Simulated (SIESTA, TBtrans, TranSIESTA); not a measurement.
# 5 layers of Pt in Fe(100), on the host's in-plane sites: electron transport, part 2 of 4

Aim: the magnetoresistance of 5 layers of Pt in Fe(100), on the host's in-plane sites. The current runs along the third cell vector; the first and last atoms are layers of the leads.

SIESTA 5.4.2, TranSIESTA 5.4.2 and TBtrans 5.4.2; LDA, numerical atomic orbitals (SZP), PseudoDojo norm-conserving files converted to PSML; Green functions with half-infinite leads (the session's first sound run).

So far. Step 2 (Bulk run of the lead): SIESTA lists orbital radii in bohr. The longest on the lead's atoms, 6.52 bohr, is 3.45 Å, so two such orbitals overlap up to 6.90 Å; the nearest atoms of layers two apart are 10.11 Å apart. The projectors of the pseudopotentials let the Hamiltonian reach a little farther than the overlap.

## (3) The junction at zero bias, case parallel

This step: LDA, numerical atomic orbitals (SZP), PseudoDojo norm-conserving files converted to PSML; open system by non-equilibrium Green functions (TranSIESTA 5.4.2).

Now the junction itself. A periodic cycle gives a start, then the density is found from Green functions with open boundaries, summed on a complex contour that starts below the deepest valence shell.

File DEV.fdf:

```
SystemLabel DEV
NumberOfAtoms 22
NumberOfSpecies 2
%block ChemicalSpeciesLabel
  1 26 Fe
  2 78 Pt
%endblock ChemicalSpeciesLabel
LatticeConstant 1.0 Ang
%block LatticeVectors
  2.830000 0.000000 0.000000
  0.000000 2.830000 0.000000
  0.000000 0.000000 33.820819
%endblock LatticeVectors
AtomicCoordinatesFormat Ang
%block AtomicCoordinatesAndAtomicSpecies
  0.000000 0.000000 0.707500 1
  1.415000 1.415000 2.122500 1
  0.000000 0.000000 3.537500 1
  1.415000 1.415000 4.952500 1
  0.000000 0.000000 6.367500 1
  1.415000 1.415000 7.782500 1
  0.000000 0.000000 9.197500 1
  1.415000 1.415000 10.612500 1
  0.000000 0.000000 12.296582 2
  1.415000 1.415000 14.249746 2
  0.000000 0.000000 16.202909 2
  1.415000 1.415000 18.156073 2
  0.000000 0.000000 20.109237 2
  1.415000 1.415000 21.793319 1
  0.000000 0.000000 23.208319 1
  1.415000 1.415000 24.623319 1
  0.000000 0.000000 26.038319 1
  1.415000 1.415000 27.453319 1
  0.000000 0.000000 28.868319 1
  1.415000 1.415000 30.283319 1
  0.000000 0.000000 31.698319 1
  1.415000 1.415000 33.113319 1
%endblock AtomicCoordinatesAndAtomicSpecies
%block DM.InitSpin
  1 2.50
  2 2.50
  3 2.50
  4 2.50
  5 2.50
  6 2.50
  7 2.50
  8 2.50
  14 2.50
  15 2.50
  16 2.50
  17 2.50
  18 2.50
  19 2.50
  20 2.50
  21 2.50
  22 2.50
%endblock DM.InitSpin
XC.Functional LDA
XC.Authors PW92
PAO.BasisSize SZP
PAO.EnergyShift 0.01 Ry
PAO.SplitNorm 0.15
Mesh.Cutoff 300 Ry
ElectronicTemperature 300 K
Spin polarized
MaxSCFIterations 200
SCF.MustConverge true
SCF.DM.Tolerance 0.002
SCF.H.Tolerance 0.03 eV
TS.SCF.DM.Tolerance 0.0001
TS.SCF.H.Tolerance 2.205e-04 Ry
SCF.Mixer.Method Pulay
SCF.Mixer.Weight 0.05
SCF.Mixer.History 10
WriteMullikenPop 1
%block kgrid.MonkhorstPack
  10 0 0 0.0
  0 10 0 0.0
  0 0 2 0.0
%endblock kgrid.MonkhorstPack
%block TS.Elecs
  Left
  Right
%endblock TS.Elecs
%block TS.Elec.Left
  HS ELEC.TSHS
  DM-init bulk
  chemical-potential Left
  semi-inf-direction -A3
  electrode-position 1
  bulk true
  Eta 0.0001 eV
  Out-of-core true
  tbt.Out-of-core false
%endblock TS.Elec.Left
%block TS.Elec.Right
  HS ELEC.TSHS
  DM-init bulk
  chemical-potential Right
  semi-inf-direction +A3
  electrode-position end -1
  bulk true
  Eta 0.0001 eV
  Out-of-core true
  tbt.Out-of-core false
%endblock TS.Elec.Right
%block TS.ChemPots
  Left
  Right
%endblock TS.ChemPots
%block TS.ChemPot.Left
  mu V/2
  contour.eq
    begin
      C-Left
      T-Left
    end
%endblock TS.ChemPot.Left
%block TS.Contour.C-Left
  part circle
  from -120.0 eV + V/2 to -10 kT + V/2
  points 40
  method g-legendre
%endblock TS.Contour.C-Left
%block TS.Contour.T-Left
  part tail
  from prev to inf
  points 10
  method g-fermi
%endblock TS.Contour.T-Left
%block TS.ChemPot.Right
  mu -V/2
  contour.eq
    begin
      C-Right
      T-Right
    end
%endblock TS.ChemPot.Right
%block TS.Contour.C-Right
  part circle
  from -120.0 eV - V/2 to -10 kT - V/2
  points 40
  method g-legendre
%endblock TS.Contour.C-Right
%block TS.Contour.T-Right
  part tail
  from prev to inf
  points 10
  method g-fermi
%endblock TS.Contour.T-Right
TS.Elecs.Neglect.Principal true
TS.Contours.Eq.Pole 2.5 eV
%block TS.Contours.nEq
  neq
%endblock TS.Contours.nEq
%block TS.Contour.nEq.neq
  part line
  from -|V|/2 - 5 kT to |V|/2 + 5 kT
  delta 0.02 eV
  method mid-rule
%endblock TS.Contour.nEq.neq
Diag.ParallelOverK true
SaveElectrostaticPotential true
DM.UseSaveDM true
SolutionMethod transiesta
TS.Voltage 0 eV
TS.SCF.dQ.Converge false
TS.Contours.nEq.Eta 0.005 eV
```

Started as:

```console
> OMP_NUM_THREADS=1 mpirun -n 8 siesta DEV.fdf > parallel.scf0.out
```

Output:

```text
[set-up: chosen lines alone; mixer, timer, moment and ruler lines and repeats of a warning are left out throughout]
                           *  WELCOME TO SIESTA  *
reinit: Reading from file DEV.fdf
reinit: System Label: DEV
Semicore shell(s) with  8 electrons included in the valence for Fe
Semicore shell(s) with  8 electrons included in the valence for Pt
# WARNING: This information might be incomplete!
siesta: System type = bulk
initatomlists: Number of atoms, orbitals, and projectors:     22   286   466
redata: Spin configuration                          = collinear
redata: Mesh Cutoff                                 =   300.0000 Ry
redata: Max. number of SCF Iter                     =      200
Total number of electrons:   362.000000
siesta: k-grid: Number of k-points = 116
Electrode: Left has very few k-points in the semi-infinite direction, at least 20 is recommended.
ts: Voltage                                         =    0.0000 Volts
ts: Electronic temperature                          =  300.000000 K
ts: Solution method                                 =    BTD
ts:           >> Electrodes <<
ts: >> Left
ts:   Semi-infinite direction for electrode         = negative wrt. E3
ts:   Chemical shift                                =    0.000000 eV
ts:   Electronic temperature                        =  300.000000 K
ts:   Bulk H, S in electrode region                 =    T
ts: >> Right
ts:   Semi-infinite direction for electrode         = positive wrt. E3
ts:   Chemical shift                                =    0.000000 eV
ts:   Electronic temperature                        =  300.000000 K
ts:   Bulk H, S in electrode region                 =    T
ts:            >> Residual contour <<
ts:    Number of poles                              =   16
ts:          >> Equilibrium contour <<
 Left principal cell is perfect!
 Right principal cell is perfect!
Attempting to read DM, EDM from TSDE file... Failed...
Attempting to read DM from file... Failed...
transiesta: Initialization run using siesta
InitMesh: MESH = 30 x 30 x 360 = 324000
InitMesh: Mesh cutoff (required, used) =   300.000   310.579 Ry
[...]
iscf     Eharris(eV)        E_KS(eV)     FreeEng(eV)     dDmax    Ef(eV) dHmax(eV)
   scf:    1   -65795.925306   -72409.593629   -72409.641709  0.891439 -1.580888977.919659
   scf:    2   500733.256812   102462.003633   102461.992654  9.155415-14.174962**********
   scf:    3   -89897.735605   -67762.534223   -67762.585188  8.946499 -1.235171891.579523
   scf:    4   -76488.146729   -74819.585337   -74819.637811  0.690629 -3.222809452.637697
   scf:    5   -73644.491552   -74449.165258   -74449.219965  0.307962 -3.161950613.468855
   scf:    6   -75840.097154   -75275.759463   -75275.803475  0.105922 -3.002315335.490472
   scf:    7   -75240.071717   -75258.718550   -75258.762941  0.010297 -3.024908345.765619
   scf:    8   -74163.894101   -74776.219703   -74776.277477  0.072805 -3.258275524.417473
   scf:    9   -57113.455034   -70801.841601   -70801.889135  0.638673 -2.455698**********
   scf:   10   -71244.837462   -71025.065257   -71025.113052  0.025213 -2.604358**********
   scf:   11   -72166.533775   -71605.574918   -71605.620464  0.050858 -2.649382**********
   scf:   12   -74990.965400   -75588.811686   -75588.855256  0.616681 -3.486831 79.289710
[... 46 further cycles ...]
ts-scf:   21   -92145.205664   -92145.198860   -92145.198860  0.000129 -4.601788  0.006306
ts-q:         D        E1        C1        E2        C2         dQ    Qup-Qdn
ts-q:   169.515    95.533     0.484    95.533     0.469  0.140E-03  0.383E+02
ts-scf:   22   -92145.185904   -92145.192342   -92145.192342  0.000172 -4.601788  0.005124
ts-q:   169.515    95.533     0.484    95.533     0.468  0.324E-05  0.383E+02
ts-scf:   23   -92145.218744   -92145.205597   -92145.205597  0.000175 -4.601788  0.007176
ts-q:   169.516    95.533     0.483    95.533     0.468  0.609E-04  0.384E+02
ts-scf:   24   -92145.215938   -92145.210733   -92145.210733  0.000604 -4.601788  0.010057
ts-q:   169.516    95.533     0.483    95.533     0.468  0.725E-04  0.384E+02
ts-scf:   25   -92145.226089   -92145.218406   -92145.218406  0.000094 -4.601788  0.003645
ts-q:   169.516    95.533     0.483    95.533     0.468  0.145E-03  0.384E+02
ts-scf:   26   -92145.223388   -92145.220868   -92145.220868  0.000027 -4.601788  0.004689
ts-q:   169.516    95.533     0.483    95.533     0.468  0.131E-03  0.384E+02
ts-scf:   27   -92145.220009   -92145.220444   -92145.220444  0.000008 -4.601788  0.004064
ts-q:   169.516    95.533     0.483    95.533     0.468  0.839E-04  0.384E+02
ts-scf:   28   -92145.217715   -92145.219098   -92145.219098  0.000138 -4.601788  0.003395
ts-q:   169.517    95.533     0.482    95.533     0.468  0.142E-03  0.384E+02
ts-scf:   29   -92145.208179   -92145.213612   -92145.213612  0.000291 -4.601788  0.005654
ts-q:   169.517    95.533     0.482    95.533     0.468  0.208E-03  0.384E+02
ts-scf:   30   -92145.219685   -92145.216622   -92145.216622  0.000029 -4.601788  0.003727
ts-q:   169.518    95.533     0.482    95.533     0.468  0.204E-03  0.384E+02
ts-scf:   31   -92145.216174   -92145.216399   -92145.216399  0.000103 -4.601788  0.003190
ts-q:   169.518    95.533     0.482    95.533     0.468  0.149E-03  0.384E+02
ts-scf:   32   -92145.215025   -92145.215734   -92145.215734  0.000048 -4.601788  0.002219
SCF Convergence by DM+H criterion
max |DM_out - DM_in|         :     0.0000476358
max |H_out - H_in|      (eV) :     0.0022192296
     Q(TS) - Q(dev)          :     0.0001492952
SCF cycle converged after 32 iterations
[...]
siesta: E_KS(eV) =           -75685.6659
[...]
Max    0.483937    constrained
[...]
Max    0.483937    constrained
[...]
transiesta: Charge distribution, target =    362.00000
Total charge                  [Q]  :    200.20117    161.79898    362.00015
Device                        [D]  :     91.27205     78.24564
Left                          [E1] :    54.09589     41.43710
Left                 / device [C1] :     0.26429      0.21752
Right                         [E2] :    54.09589     41.43710
Right                / device [C2] :     0.24397      0.22368
Other                         [O]  :      0.22907      0.23793
Excess charge                [dQ]  :  1.49295E-04
[...]
siesta: Final energy (eV):
siesta:  Band Struct. =  -13000.098388
siesta:       Kinetic =   31836.051269
siesta:       Hartree =   23238.389629
siesta:         Edftu =       0.000000
siesta:       Eso     =       0.000000
siesta:    Ext. field =       0.000000
siesta:         Exch. =  -10475.759489
siesta:         Corr. =    -887.428983
siesta:     Bulk bias =       0.000000
siesta:   Exch.-corr. =  -11363.188473
siesta:  Ion-electron =  -80762.709902
siesta:       Ion-ion =  -38634.208452
siesta:       Ekinion =       0.000000
siesta: D3 dispersion =       0.000000
siesta:         Total =  -75685.665930
ts:         E-dN  =       0.000000
ts:     Band Stru =   -6045.805604
ts:       Kinetic =   12936.905691
ts:      Ion-elec =  -78323.114128
ts:         Total =  -92145.215734
siesta:         Fermi =      -4.601788
siesta: Atomic forces (eV/Ang):
siesta:      1    0.000000   -0.000000    0.003454
siesta:      2   -0.000000    0.000000    0.009029
siesta:      3   -0.000000    0.000000    0.019025
siesta:      4    0.000000   -0.000000    0.065067
siesta:      5   -0.000000   -0.000000   -0.019184
siesta:      6    0.000000    0.000000    0.161172
siesta:      7   -0.000000   -0.000000   -0.329709
siesta:      8    0.000000    0.000000    0.412791
siesta:      9    0.000000   -0.000000   -0.352890
siesta:     10    0.000000   -0.000000    0.468482
siesta:     11    0.000000   -0.000000    0.001515
siesta:     12    0.000000   -0.000000   -0.471618
siesta:     13    0.000000   -0.000000    0.357743
siesta:     14    0.000000    0.000000   -0.483937
siesta:     15   -0.000000    0.000000    0.134330
siesta:     16    0.000000    0.000000    0.132133
siesta:     17    0.000000   -0.000000    0.034110
siesta:     18   -0.000000    0.000000   -0.081212
siesta:     19    0.000000    0.000000   -0.029137
siesta:     20    0.000000    0.000000   -0.013363
siesta:     21    0.000000    0.000000   -0.008793
siesta:     22   -0.000000    0.000000   -0.003217
siesta: ----------------------------------------
siesta:    Tot   -0.000000   -0.000000    0.005790
[...]
WARNING: BASIS_ENTHALPY and BASIS_HARRIS_ENTHALPY files are deprecated. They will be removed in future releases.
[...]
Mulliken Atomic Populations:
Atom #   charge [q] valence [e]      Sz [e]  Species
     1    -0.000000   16.000000    2.108322  Fe
     2    -0.000000   16.000000    2.108322  Fe
     3    -0.000009   16.000009    2.108309  Fe
     4    -0.000467   16.000467    2.107849  Fe
     5    -0.001919   16.001919    2.112501  Fe
     6    -0.005007   16.005007    2.132444  Fe
     7    -0.041621   16.041621    2.377160  Fe
     8     0.164919   15.835081    2.830939  Fe
     9    -0.136178   18.136178    0.261737  Pt
    10     0.018640   17.981360    0.006086  Pt
    11     0.003093   17.996907   -0.004550  Pt
    12     0.018726   17.981274    0.005070  Pt
    13    -0.135857   18.135857    0.260136  Pt
    14     0.166157   15.833843    2.823763  Fe
    15    -0.032843   16.032843    2.300061  Fe
    16    -0.017463   16.017463    2.199535  Fe
    17     0.000589   15.999411    2.120393  Fe
    18    -0.000931   16.000931    2.110804  Fe
    19     0.000020   15.999980    2.108342  Fe
    20     0.000002   15.999998    2.108322  Fe
    21     0.000000   16.000000    2.108322  Fe
    22     0.000000   16.000000    2.108322  Fe
-------------------------------------------
 Total    -0.000149               38.402188
[...]
Job completed
Job completed
```

Wall time 4.7 min (8 MPI ranks of AMD EPYC 7B13 (Zen 3), shared host); peak memory 1.7 GiB.

This step gave:

```yaml
orbitals: 286
excess_charge_of_the_open_region: 1.49e-4 e
```

Mulliken moment by atom:

| atom | Mulliken moment (μB) |
| --- | --- |
| Fe1 | 2.11 |
| Fe2 | 2.11 |
| Fe3 | 2.11 |
| Fe4 | 2.11 |
| Fe5 | 2.11 |
| Fe6 | 2.13 |
| Fe7 | 2.38 |
| Fe8 | 2.83 |
| Pt9 | 0.26 |
| Pt10 | 0.01 |
| Pt11 | -0.01 |
| Pt12 | 0.01 |
| Pt13 | 0.26 |
| Fe14 | 2.82 |
| Fe15 | 2.30 |
| Fe16 | 2.20 |
| Fe17 | 2.12 |
| Fe18 | 2.11 |
| Fe19 | 2.11 |
| Fe20 | 2.11 |
| Fe21 | 2.11 |
| Fe22 | 2.11 |

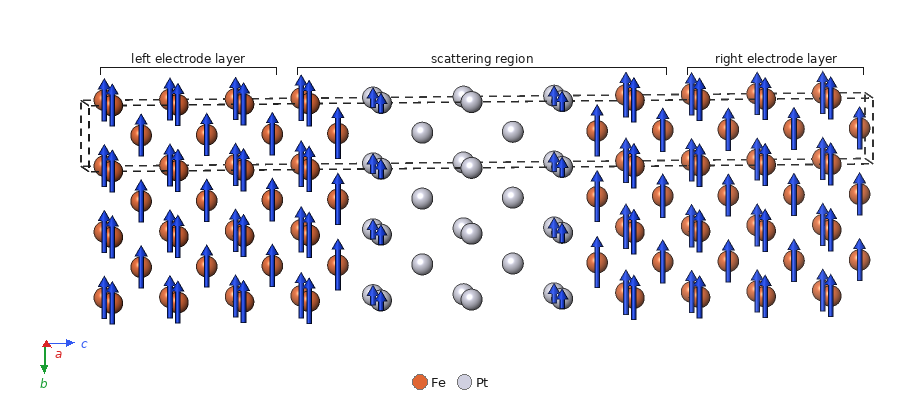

Mulliken moment as arrows, the longest 2.83 μB. Up and down stand for the sign. Arrows give size and sign along the axis of quantisation, drawn up and down the page. Each arrow also spans its atom, so small moments look longer than they are. 1×3×1 cells are drawn. Some periodic images of atoms are drawn too.

The open region is not held to a fixed charge; it ends 1.5e-4 electron over neutrality, which is small.

[end of part 2 of 4]

[Logs are printed without paths, hosts, clocks, repeated set-up lines and the standing remarks that a program may print on its own settings, such as how far it seeks lower states.]

[Hosts, paths, dates, database ids (printed as entryN), source tags and the programs' standing remarks are cut or masked in the printed files.]

[The hand estimate by Mott's formula is printed only where it lies within 25 % of the full integral.]
